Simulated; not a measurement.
**Molecular dynamics of C3H11BSSi (part 1 of 2)**

C3H11BSSi, computed with RKS B3LYP-D4/6-31G*.

It belongs to a series of runs on one base structure; here: dynamics from the highest image of the converged band. Figures and captions count atoms from 1; the log counts them from 0 in places.

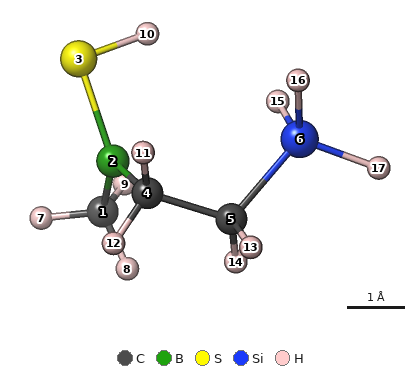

Figure 1. The starting structure (ball-and-stick view, seen at a tilt; atoms are numbered from 1 in the order of the input). Bond lengths as drawn: B–C 1.56 to 1.57 Å, B–S 1.90 Å, C–C 1.56 Å, C–H 1.09 to 1.10 Å, C–Si 1.89 Å, H–S 1.35 Å and H–Si 1.49 Å.

Input file
```yaml
crystal:
  periodic: [false, false, false]
  atoms:
    - { symbol: C, position_ang: [-1.473267, -0.676945, -1.502272] }
    - { symbol: B, position_ang: [-0.826931, -0.97715, -0.109109] }
    - { symbol: S, position_ang: [-1.993662, -1.331371, 1.349569] }
    - { symbol: C, position_ang: [0.733163, -1.040635, 0.09391] }
    - { symbol: C, position_ang: [1.420276, 0.32739, -0.187066] }
    - { symbol: Si, position_ang: [0.942866, 1.695597, 1.031474] }
    - { symbol: H, position_ang: [-2.004316, -1.586049, -1.827244] }
    - { symbol: H, position_ang: [-0.763666, -0.400513, -2.290631] }
    - { symbol: H, position_ang: [-2.253514, 0.091457, -1.432446] }
    - { symbol: H, position_ang: [-2.026446, -0.028218, 1.709235] }
    - { symbol: H, position_ang: [1.008998, -1.398207, 1.091331] }
    - { symbol: H, position_ang: [1.128335, -1.773488, -0.630164] }
    - { symbol: H, position_ang: [2.51125, 0.207728, -0.155418] }
    - { symbol: H, position_ang: [1.183178, 0.671639, -1.20228] }
    - { symbol: H, position_ang: [-0.527056, 1.945001, 0.96871] }
    - { symbol: H, position_ang: [1.27918, 1.304854, 2.427319] }
    - { symbol: H, position_ang: [1.64251, 2.96851, 0.705281] }
basis:
  gaussian: { orbitals: "6-31G*" }
hamiltonian:
  xc: b3lyp
  dispersion: d4
md:
  timestep: 0.5
  n_steps: 76
  ensemble: nve
  temperature: 300.0
  initial_velocities: maxwell_boltzmann
  seed: 2933
```

Hardware: 2 threads of Arm Neoverse V1, 24 GiB of memory available, shared host.

Launch command:
```bash
dft run input.yaml --threads 2 --pin off --max-ram 3072MiB --backend cpu --events-out ev --progress --plain --runs-dir out
```

Log
```
Engine: dft, aarch64-unknown-linux-gnu
Functional definition: B3LYP
  parameter a0 = 0.2
  parameter ax = 0.72
  parameter ac = 0.81
  exchange = (1 - a0 - ax)*slater_x + ax*b88_x + a0*exact_x
  correlation = (1 - ac)*vwn_rpa_c + ac*lyp_c
1389 factors; integrals over basis functions are off by at most 7.3e-4 eV
mean field evaluation 1: about -22671.8840 eV, gradient 6.0e1 eV
mean field evaluation 2: about -22667.3834 eV, gradient 7.1e1 eV
mean field evaluation 4: about -22680.3874 eV, gradient 2.7e0 eV
mean field evaluation 8: about -22680.4209 eV, gradient 1.3e-1 eV
mean field evaluation 16: about -22680.4209 eV, gradient 4.2e-5 eV
mean field -22680.42094664 eV, -833.4900964476 hartree, gradient 4.2e-5 eV, S^2 0.000000; 0 other end points of the search recorded, 0 dependent functions left out
the calculation of the forces begins
reference -22680.42122683 eV, -833.4901067442 hartree; 32, 32 occupied and 88, 88 virtual orbitals, 1389 factors
md step     0: t =     0.00 fs  T =   300.0 K  F+E_penalty+E_count = -22681.11165018 eV  E_kin = 0.581670 eV  conserved = -22680.52998018 eV  (27 SCF iters)
these checks for a lower state are left out or cut short: starts, cluster_reference, orbital_swaps, neighbouring_geometries, increment
1389 factors; integrals over basis functions are off by at most 7.4e-4 eV
mean field -22680.40400334 eV, -833.4894737929 hartree, gradient 6.8e-6 eV, S^2 0.000000; 0 other end points of the search recorded, 0 dependent functions left out
the calculation of the forces begins
reference -22680.40428382 eV, -833.4894841003 hartree; 32, 32 occupied and 88, 88 virtual orbitals, 1389 factors
md step     1: t =     0.50 fs  T =   291.6 K  F+E_penalty+E_count = -22681.09493540 eV  E_kin = 0.565363 eV  conserved = -22680.52957243 eV  (30 SCF iters, 3 dispersion substeps)
[... from here on the SCF iterations and repeated set-up lines of each step are left out, up to the last step ...]
md step     2: t =     1.00 fs  T =   268.7 K  F+E_penalty+E_count = -22681.04982379 eV  E_kin = 0.520972 eV  conserved = -22680.52885193 eV  (30 SCF iters, 3 dispersion substeps)
md step     3: t =     1.50 fs  T =   236.8 K  F+E_penalty+E_count = -22680.98711165 eV  E_kin = 0.459087 eV  conserved = -22680.52802463 eV  (30 SCF iters, 3 dispersion substeps)
md step     4: t =     2.00 fs  T =   202.3 K  F+E_penalty+E_count = -22680.91951373 eV  E_kin = 0.392241 eV  conserved = -22680.52727235 eV  (31 SCF iters, 3 dispersion substeps)
md step     5: t =     2.50 fs  T =   171.2 K  F+E_penalty+E_count = -22680.85873132 eV  E_kin = 0.331999 eV  conserved = -22680.52673201 eV  (31 SCF iters, 3 dispersion substeps)
md step     6: t =     3.00 fs  T =   147.9 K  F+E_penalty+E_count = -22680.81324725 eV  E_kin = 0.286770 eV  conserved = -22680.52647681 eV  (24 SCF iters, 3 dispersion substeps)
md step     7: t =     3.50 fs  T =   134.4 K  F+E_penalty+E_count = -22680.78710943 eV  E_kin = 0.260594 eV  conserved = -22680.52651569 eV  (23 SCF iters, 3 dispersion substeps)
md step     8: t =     4.00 fs  T =   130.5 K  F+E_penalty+E_count = -22680.77974725 eV  E_kin = 0.252944 eV  conserved = -22680.52680365 eV  (23 SCF iters, 3 dispersion substeps)
md step     9: t =     4.50 fs  T =   133.8 K  F+E_penalty+E_count = -22680.78667504 eV  E_kin = 0.259417 eV  conserved = -22680.52725813 eV  (24 SCF iters, 3 dispersion substeps)
md step    10: t =     5.00 fs  T =   140.8 K  F+E_penalty+E_count = -22680.80081566 eV  E_kin = 0.273039 eV  conserved = -22680.52777620 eV  (31 SCF iters, 3 dispersion substeps)
md step    11: t =     5.50 fs  T =   147.5 K  F+E_penalty+E_count = -22680.81418280 eV  E_kin = 0.285940 eV  conserved = -22680.52824261 eV  (30 SCF iters, 3 dispersion substeps)
md step    12: t =     6.00 fs  T =   150.2 K  F+E_penalty+E_count = -22680.81976352 eV  E_kin = 0.291230 eV  conserved = -22680.52853374 eV  (31 SCF iters, 3 dispersion substeps)
md step    13: t =     6.50 fs  T =   147.0 K  F+E_penalty+E_count = -22680.81346687 eV  E_kin = 0.284926 eV  conserved = -22680.52854127 eV  (31 SCF iters, 3 dispersion substeps)
md step    14: t =     7.00 fs  T =   138.0 K  F+E_penalty+E_count = -22680.79575663 eV  E_kin = 0.267537 eV  conserved = -22680.52821994 eV  (30 SCF iters, 3 dispersion substeps)
md step    15: t =     7.50 fs  T =   126.1 K  F+E_penalty+E_count = -22680.77217762 eV  E_kin = 0.244516 eV  conserved = -22680.52766117 eV  (30 SCF iters, 3 dispersion substeps)
md step    16: t =     8.00 fs  T =   115.9 K  F+E_penalty+E_count = -22680.75178326 eV  E_kin = 0.224672 eV  conserved = -22680.52711096 eV  (25 SCF iters, 3 dispersion substeps)
md step    17: t =     8.50 fs  T =   111.6 K  F+E_penalty+E_count = -22680.74330908 eV  E_kin = 0.216444 eV  conserved = -22680.52686529 eV  (24 SCF iters, 3 dispersion substeps)
md step    18: t =     9.00 fs  T =   115.4 K  F+E_penalty+E_count = -22680.75074101 eV  E_kin = 0.223672 eV  conserved = -22680.52706861 eV  (25 SCF iters, 3 dispersion substeps)
md step    19: t =     9.50 fs  T =   125.6 K  F+E_penalty+E_count = -22680.77118968 eV  E_kin = 0.243597 eV  conserved = -22680.52759303 eV  (29 SCF iters, 3 dispersion substeps)
md step    20: t =    10.00 fs  T =   138.5 K  F+E_penalty+E_count = -22680.79676293 eV  E_kin = 0.268631 eV  conserved = -22680.52813186 eV  (31 SCF iters, 3 dispersion substeps)
md step    21: t =    10.50 fs  T =   149.9 K  F+E_penalty+E_count = -22680.81909228 eV  E_kin = 0.290669 eV  conserved = -22680.52842286 eV  (30 SCF iters, 3 dispersion substeps)
md step    22: t =    11.00 fs  T =   157.3 K  F+E_penalty+E_count = -22680.83333350 eV  E_kin = 0.304943 eV  conserved = -22680.52839089 eV  (30 SCF iters, 3 dispersion substeps)
md step    23: t =    11.50 fs  T =   160.6 K  F+E_penalty+E_count = -22680.83947330 eV  E_kin = 0.311340 eV  conserved = -22680.52813299 eV  (29 SCF iters, 3 dispersion substeps)
md step    24: t =    12.00 fs  T =   161.6 K  F+E_penalty+E_count = -22680.84104373 eV  E_kin = 0.313233 eV  conserved = -22680.52781090 eV  (30 SCF iters, 3 dispersion substeps)
md step    25: t =    12.50 fs  T =   162.6 K  F+E_penalty+E_count = -22680.84275079 eV  E_kin = 0.315198 eV  conserved = -22680.52755307 eV  (30 SCF iters, 3 dispersion substeps)
md step    26: t =    13.00 fs  T =   165.6 K  F+E_penalty+E_count = -22680.84847389 eV  E_kin = 0.321057 eV  conserved = -22680.52741734 eV  (31 SCF iters, 3 dispersion substeps)
md step    27: t =    13.50 fs  T =   171.7 K  F+E_penalty+E_count = -22680.86027727 eV  E_kin = 0.332876 eV  conserved = -22680.52740166 eV  (31 SCF iters, 3 dispersion substeps)
md step    28: t =    14.00 fs  T =   181.0 K  F+E_penalty+E_count = -22680.87832571 eV  E_kin = 0.350846 eV  conserved = -22680.52747927 eV  (31 SCF iters, 3 dispersion substeps)
md step    29: t =    14.50 fs  T =   192.7 K  F+E_penalty+E_count = -22680.90123700 eV  E_kin = 0.373612 eV  conserved = -22680.52762546 eV  (31 SCF iters, 3 dispersion substeps)
md step    30: t =    15.00 fs  T =   205.6 K  F+E_penalty+E_count = -22680.92646184 eV  E_kin = 0.398633 eV  conserved = -22680.52782871 eV  (31 SCF iters, 3 dispersion substeps)
md step    31: t =    15.50 fs  T =   217.9 K  F+E_penalty+E_count = -22680.95052887 eV  E_kin = 0.422448 eV  conserved = -22680.52808043 eV  (31 SCF iters, 3 dispersion substeps)
md step    32: t =    16.00 fs  T =   227.4 K  F+E_penalty+E_count = -22680.96927907 eV  E_kin = 0.440923 eV  conserved = -22680.52835557 eV  (30 SCF iters, 3 dispersion substeps)
md step    33: t =    16.50 fs  T =   232.0 K  F+E_penalty+E_count = -22680.97836655 eV  E_kin = 0.449772 eV  conserved = -22680.52859412 eV  (29 SCF iters, 3 dispersion substeps)
md step    34: t =    17.00 fs  T =   229.8 K  F+E_penalty+E_count = -22680.97427716 eV  E_kin = 0.445581 eV  conserved = -22680.52869609 eV  (30 SCF iters, 3 dispersion substeps)
md step    35: t =    17.50 fs  T =   220.4 K  F+E_penalty+E_count = -22680.95588736 eV  E_kin = 0.427338 eV  conserved = -22680.52854915 eV  (30 SCF iters, 3 dispersion substeps)
md step    36: t =    18.00 fs  T =   205.3 K  F+E_penalty+E_count = -22680.92613381 eV  E_kin = 0.398048 eV  conserved = -22680.52808631 eV  (30 SCF iters, 3 dispersion substeps)
md step    37: t =    18.50 fs  T =   188.5 K  F+E_penalty+E_count = -22680.89284989 eV  E_kin = 0.365478 eV  conserved = -22680.52737223 eV  (30 SCF iters, 3 dispersion substeps)
md step    38: t =    19.00 fs  T =   175.8 K  F+E_penalty+E_count = -22680.86754660 eV  E_kin = 0.340897 eV  conserved = -22680.52664954 eV  (29 SCF iters, 3 dispersion substeps)
md step    39: t =    19.50 fs  T =   173.0 K  F+E_penalty+E_count = -22680.86160186 eV  E_kin = 0.335347 eV  conserved = -22680.52625484 eV  (28 SCF iters, 3 dispersion substeps)
md step    40: t =    20.00 fs  T =   183.0 K  F+E_penalty+E_count = -22680.88118132 eV  E_kin = 0.354768 eV  conserved = -22680.52641366 eV  (25 SCF iters, 3 dispersion substeps)
md step    41: t =    20.50 fs  T =   204.7 K  F+E_penalty+E_count = -22680.92390749 eV  E_kin = 0.396839 eV  conserved = -22680.52706877 eV  (29 SCF iters, 3 dispersion substeps)
md step    42: t =    21.00 fs  T =   233.0 K  F+E_penalty+E_count = -22680.97972185 eV  E_kin = 0.451807 eV  conserved = -22680.52791444 eV  (29 SCF iters, 3 dispersion substeps)
md step    43: t =    21.50 fs  T =   261.4 K  F+E_penalty+E_count = -22681.03543098 eV  E_kin = 0.506822 eV  conserved = -22680.52860893 eV  (29 SCF iters, 3 dispersion substeps)
md step    44: t =    22.00 fs  T =   284.2 K  F+E_penalty+E_count = -22681.07991583 eV  E_kin = 0.550957 eV  conserved = -22680.52895846 eV  (30 SCF iters, 3 dispersion substeps)
md step    45: t =    22.50 fs  T =   298.3 K  F+E_penalty+E_count = -22681.10724974 eV  E_kin = 0.578294 eV  conserved = -22680.52895558 eV  (30 SCF iters, 3 dispersion substeps)
md step    46: t =    23.00 fs  T =   303.4 K  F+E_penalty+E_count = -22681.11703640 eV  E_kin = 0.588332 eV  conserved = -22680.52870391 eV  (30 SCF iters, 3 dispersion substeps)
md step    47: t =    23.50 fs  T =   301.5 K  F+E_penalty+E_count = -22681.11295705 eV  E_kin = 0.584629 eV  conserved = -22680.52832844 eV  (30 SCF iters, 3 dispersion substeps)
md step    48: t =    24.00 fs  T =   295.5 K  F+E_penalty+E_count = -22681.10085791 eV  E_kin = 0.572935 eV  conserved = -22680.52792256 eV  (30 SCF iters, 3 dispersion substeps)
md step    49: t =    24.50 fs  T =   288.7 K  F+E_penalty+E_count = -22681.08721746 eV  E_kin = 0.559677 eV  conserved = -22680.52754018 eV  (30 SCF iters, 3 dispersion substeps)
md step    50: t =    25.00 fs  T =   284.2 K  F+E_penalty+E_count = -22681.07817765 eV  E_kin = 0.550963 eV  conserved = -22680.52721453 eV  (29 SCF iters, 3 dispersion substeps)
md step    51: t =    25.50 fs  T =   284.7 K  F+E_penalty+E_count = -22681.07889997 eV  E_kin = 0.551915 eV  conserved = -22680.52698480 eV  (29 SCF iters, 3 dispersion substeps)
md step    52: t =    26.00 fs  T =   291.9 K  F+E_penalty+E_count = -22681.09290367 eV  E_kin = 0.566001 eV  conserved = -22680.52690228 eV  (29 SCF iters, 3 dispersion substeps)
md step    53: t =    26.50 fs  T =   306.5 K  F+E_penalty+E_count = -22681.12127592 eV  E_kin = 0.594258 eV  conserved = -22680.52701837 eV  (29 SCF iters, 3 dispersion substeps)
md step    54: t =    27.00 fs  T =   327.3 K  F+E_penalty+E_count = -22681.16197153 eV  E_kin = 0.634625 eV  conserved = -22680.52734680 eV  (29 SCF iters, 3 dispersion substeps)
md step    55: t =    27.50 fs  T =   351.7 K  F+E_penalty+E_count = -22681.20970840 eV  E_kin = 0.681874 eV  conserved = -22680.52783458 eV  (29 SCF iters, 3 dispersion substeps)
md step    56: t =    28.00 fs  T =   375.8 K  F+E_penalty+E_count = -22681.25690369 eV  E_kin = 0.728552 eV  conserved = -22680.52835219 eV  (29 SCF iters, 3 dispersion substeps)
md step    57: t =    28.50 fs  T =   395.6 K  F+E_penalty+E_count = -22681.29574577 eV  E_kin = 0.767026 eV  conserved = -22680.52872016 eV  (29 SCF iters, 3 dispersion substeps)
md step    58: t =    29.00 fs  T =   408.6 K  F+E_penalty+E_count = -22681.32093143 eV  E_kin = 0.792151 eV  conserved = -22680.52878039 eV  (29 SCF iters, 3 dispersion substeps)
md step    59: t =    29.50 fs  T =   414.4 K  F+E_penalty+E_count = -22681.33198908 eV  E_kin = 0.803501 eV  conserved = -22680.52848812 eV  (27 SCF iters, 3 dispersion substeps)
md step    60: t =    30.00 fs  T =   415.6 K  F+E_penalty+E_count = -22681.33378891 eV  E_kin = 0.805803 eV  conserved = -22680.52798580 eV  (30 SCF iters, 3 dispersion substeps)
md step    61: t =    30.50 fs  T =   416.1 K  F+E_penalty+E_count = -22681.33425745 eV  E_kin = 0.806689 eV  conserved = -22680.52756814 eV  (30 SCF iters, 3 dispersion substeps)
md step    62: t =    31.00 fs  T =   419.0 K  F+E_penalty+E_count = -22681.33994413 eV  E_kin = 0.812443 eV  conserved = -22680.52750096 eV  (30 SCF iters, 3 dispersion substeps)
md step    63: t =    31.50 fs  T =   425.1 K  F+E_penalty+E_count = -22681.35210584 eV  E_kin = 0.824287 eV  conserved = -22680.52781888 eV  (29 SCF iters, 3 dispersion substeps)
md step    64: t =    32.00 fs  T =   432.2 K  F+E_penalty+E_count = -22681.36620546 eV  E_kin = 0.837912 eV  conserved = -22680.52829372 eV  (30 SCF iters, 3 dispersion substeps)
md step    65: t =    32.50 fs  T =   436.6 K  F+E_penalty+E_count = -22681.37523027 eV  E_kin = 0.846611 eV  conserved = -22680.52861902 eV  (29 SCF iters, 3 dispersion substeps)
md step    66: t =    33.00 fs  T =   436.1 K  F+E_penalty+E_count = -22681.37425231 eV  E_kin = 0.845637 eV  conserved = -22680.52861512 eV  (29 SCF iters, 3 dispersion substeps)
md step    67: t =    33.50 fs  T =   430.6 K  F+E_penalty+E_count = -22681.36321475 eV  E_kin = 0.834916 eV  conserved = -22680.52829878 eV  (30 SCF iters, 3 dispersion substeps)
md step    68: t =    34.00 fs  T =   422.4 K  F+E_penalty+E_count = -22681.34682778 eV  E_kin = 0.819010 eV  conserved = -22680.52781752 eV  (30 SCF iters, 3 dispersion substeps)
md step    69: t =    34.50 fs  T =   415.2 K  F+E_penalty+E_count = -22681.33242992 eV  E_kin = 0.805083 eV  conserved = -22680.52734722 eV  (29 SCF iters, 3 dispersion substeps)
md step    70: t =    35.00 fs  T =   412.7 K  F+E_penalty+E_count = -22681.32730400 eV  E_kin = 0.800281 eV  conserved = -22680.52702320 eV  (30 SCF iters, 3 dispersion substeps)
md step    71: t =    35.50 fs  T =   417.6 K  F+E_penalty+E_count = -22681.33653368 eV  E_kin = 0.809619 eV  conserved = -22680.52691486 eV  (28 SCF iters, 3 dispersion substeps)
md step    72: t =    36.00 fs  T =   430.6 K  F+E_penalty+E_count = -22681.36183834 eV  E_kin = 0.834805 eV  conserved = -22680.52703296 eV  (27 SCF iters, 3 dispersion substeps)
md step    73: t =    36.50 fs  T =   450.8 K  F+E_penalty+E_count = -22681.40133931 eV  E_kin = 0.873991 eV  conserved = -22680.52734804 eV  (26 SCF iters, 3 dispersion substeps)
md step    74: t =    37.00 fs  T =   475.6 K  F+E_penalty+E_count = -22681.44999849 eV  E_kin = 0.922192 eV  conserved = -22680.52780641 eV  (26 SCF iters, 3 dispersion substeps)
md step    75: t =    37.50 fs  T =   501.4 K  F+E_penalty+E_count = -22681.50046952 eV  E_kin = 0.972128 eV  conserved = -22680.52834190 eV  (26 SCF iters, 3 dispersion substeps)
these checks for a lower state are left out or cut short: starts, cluster_reference, orbital_swaps, neighbouring_geometries, increment
1389 factors; integrals over basis functions are off by at most 7.2e-4 eV
mean field -22680.85698106 eV, -833.5061204167 hartree, gradient 9.0e-5 eV, S^2 0.000000; 0 other end points of the search recorded, 0 dependent functions left out
the calculation of the forces begins
reference -22680.85726443 eV, -833.5061308304 hartree; 32, 32 occupied and 88, 88 virtual orbitals, 1389 factors
1389 factors; integrals over basis functions are off by at most 7.2e-4 eV
mean field -22680.85698106 eV, -833.5061204167 hartree, gradient 9.0e-5 eV, S^2 0.000000; 1 other end points of the search recorded, 0 dependent functions left out
the calculation of the forces begins
reference -22680.85726443 eV, -833.5061308304 hartree; 32, 32 occupied and 88, 88 virtual orbitals, 1389 factors
md step    76: t =    38.00 fs  T =   523.7 K  F+E_penalty+E_count = -22681.54419888 eV  E_kin = 1.015324 eV  conserved = -22680.52887477 eV  (28 SCF iters, 3 dispersion substeps)
```

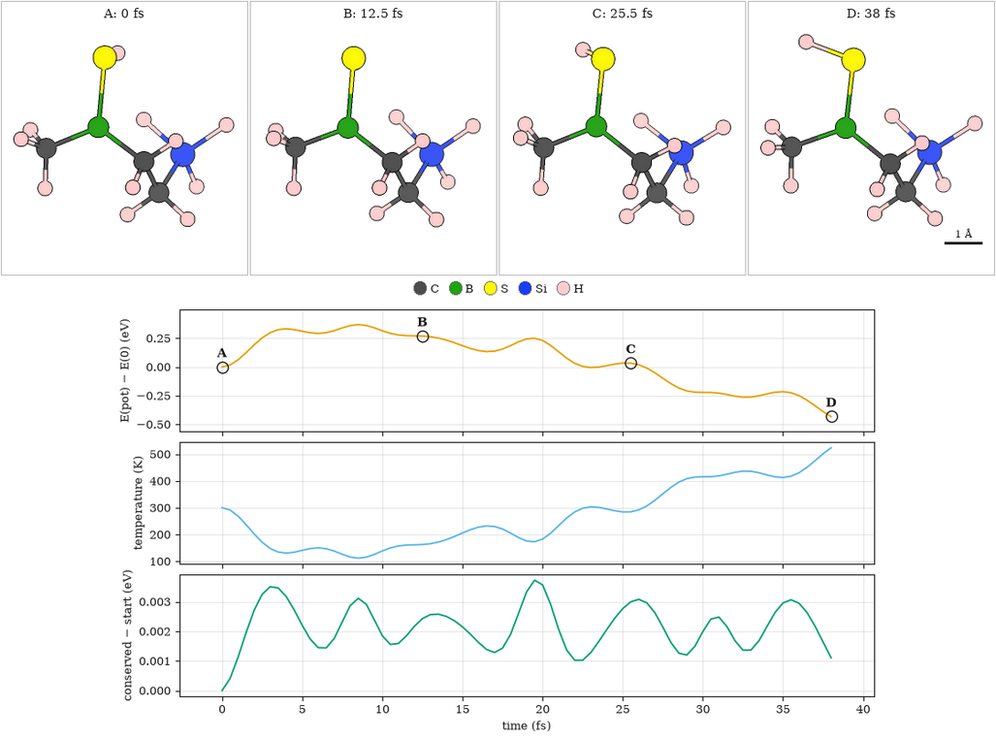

Figure 2. Frames of the molecular dynamics (ball-and-stick, seen at a tilt) above the curves, on which the letters mark them. The trajectory kept here has 77 frames over 38 fs. The temperature starts at 300 K, ranges from 112 to 524 K and averages 357 K over the second half. The potential energy ends 0.433 eV below its first value. The conserved quantity stays within 0.0037 eV. After an unweighted best fit of the last frame on the first, the root-mean-square displacement is 0.42 Å, and H10 has moved furthest (1.54 Å).

Cost: the B3LYP-D4/6-31G* dynamics run behind this (17 atoms in its input) needed 7.4 min of wall time on 2 threads of Arm Neoverse V1. The machine was shared, and the program was a development build.
